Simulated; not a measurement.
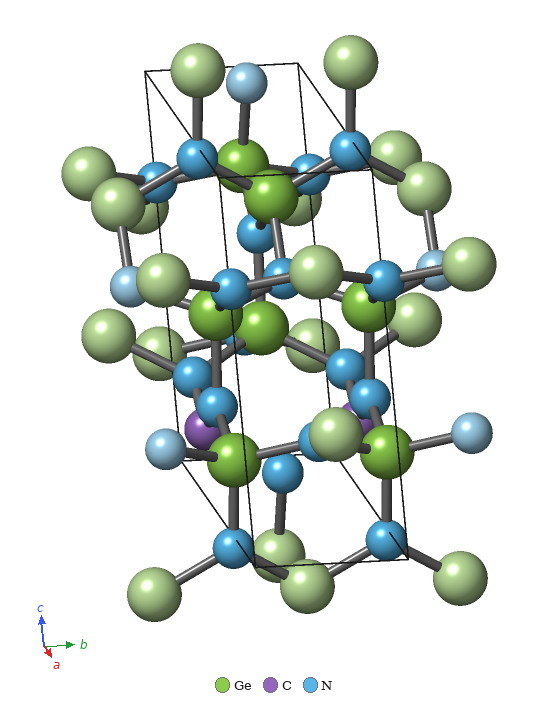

Drawn in the ball-and-stick manner and seen slightly off an axis. The wireframe shows the conventional unit cell. Bonded neighbours in the next cells are drawn too, in fainter colours.

Ge₅CN₈, space group Pm (No. 6), a = 7.652 Å, b = 3.023 Å, c = 7.771 Å, α = 90.00°, β = 118.67°, γ = 90.00°. Origin of the cell: a structure type filled with these elements by a generator (whether the compound takes this form wasn't checked). Earlier steps of the study, as a rule a relaxation of our own, may have changed the cell and positions, so they can lie some per cent off the listed ones. A calculation with the program used it as input.

This one geometry was computed with an electronic-structure code (DFT, plane waves, PAW) at five levels of theory: PBE, PBE with spin-orbit coupling, PBE0, r2SCAN and HSE06. It was relaxed beforehand with r2SCAN.

### Which level gives the highest pressure at this volume, and what does that say about its equilibrium volume?

Highest: PBE (6.4 GPa) and PBE with spin-orbit coupling (6.4 GPa), which points to the largest equilibrium volume. Lowest, with the smallest volume: PBE0 (-1.6 GPa) and HSE06 (-1.4 GPa). Levels within 0.5 GPa of each other can't be told apart.

### How does the band gap change with the level of theory?

PBE with spin-orbit coupling: a gap of 1.21 eV, indirect; PBE: a gap of 1.21 eV, indirect; r2SCAN: a gap of 1.50 eV, indirect; HSE06: a gap of 2.53 eV, indirect; PBE0: a gap of 3.26 eV, indirect.

### Collect the results in a table.

| level | cutoff (eV) | k-mesh of the run's cell | gap (eV) | pressure (GPa) |
| --- | --- | --- | --- | --- |
| PBE | 420 | 4×8×4 | 1.21 | 6.4 |
| PBE with spin-orbit coupling | 420 | 4×8×4 | 1.21 | 6.4 |
| PBE0 | 420 | 2×6×2 | 3.26 | -1.6 |
| r2SCAN | 500 | 4×8×4 | 1.50 | 0.0 |
| HSE06 | 420 | 2×6×2 | 2.53 | -1.4 |

Gaps are taken on the k-mesh, the band path or extra points of each run.

Timing: 5 timed runs behind this (inputs of 14 atoms) took 6.9 to 58 s of wall time each (median 9.8 s), on one NVIDIA H100 GPU, with 2 threads of AMD EPYC 7R13 (Zen 3). For example: PBE band structure, 6.9 s; r2SCAN single point, 7.5 s; HSE06 single point, 51 s; PBE0 single point, 58 s. Each time covers all that its run computed. The hosts were shared with other jobs. The program was a development build.
